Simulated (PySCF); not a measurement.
Coordinates of C₃H₅GeN₃O, SMILES O=Cc1c[n]([GeH3])nn1, singlet (Å):

```xyz
13

O      3.2331     1.3739     0.0985
C      2.8223     0.3339    -0.3503
C      1.4235    -0.0577    -0.3942
C      0.2889     0.6180     0.0376
N     -0.7363    -0.1986    -0.2436
Ge    -2.5773    -0.1715    -0.0400
N     -0.2529    -1.3197    -0.8189
N      1.0069    -1.2428    -0.9093
H      3.4936    -0.4318    -0.7782
H      0.1668     1.5760     0.5006
H     -2.9744    -1.4567    -0.6583
H     -2.8368    -0.0729     1.4280
H     -3.0618     1.0504    -0.7510
```

Vertical TDDFT excitations, PBE0/def2-SVPD with PySCF 2.14.0, at a GFN2-xTB geometry (no frequency check), gas phase.

> What does its absorption spectrum look like?

The lowest singlet lies at 3.85 eV (322 nm, f = 0.000); the brightest of the first 6 is S3 at 5.63 eV (220 nm), f = 0.275, mainly HOMO−1 → LUMO (96 %). No singlet lies below 3.1 eV (beyond 400 nm), so at this level no vertical transition falls in the visible.


```tsv
state	E (eV)	λ (nm)	f	main character
S1	3.85	322	0.000	HOMO → LUMO (94 %)
S2	4.99	249	0.000	HOMO−2 → LUMO (96 %)
S3	5.63	220	0.275	HOMO−1 → LUMO (96 %)
S4	5.71	217	0.006	HOMO−2 → LUMO+1 (52 %)
S5	6.16	201	0.000	HOMO → LUMO+1 (50 %)
S6	6.31	197	0.014	HOMO−3 → LUMO (58 %)
```

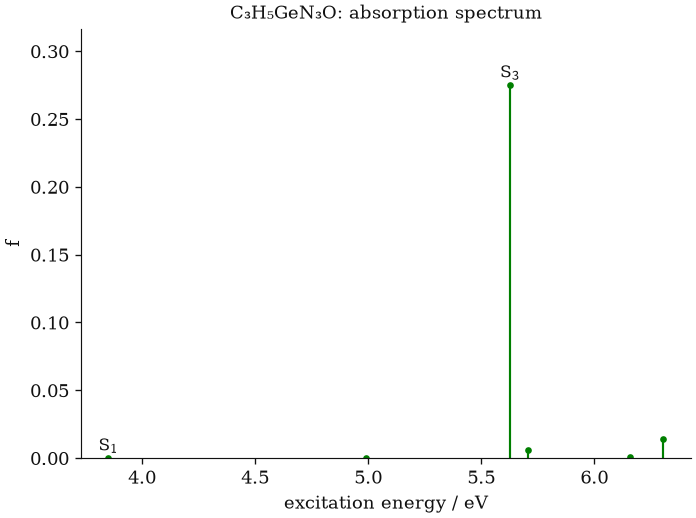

The lowest 6 singlet states are shown.

Note: the tight-binding geometry is rougher than a DFT one and adds to the error; one conformer of a flexible molecule; core orbitals are frozen in the response.

Timing: the TDDFT PBE0/def2-SVPD run behind this (13 atoms in its input) needed 31 s (wall time) on one thread of Arm Neoverse V2, with a peak memory of 0.95 GiB. The host was shared with other jobs.
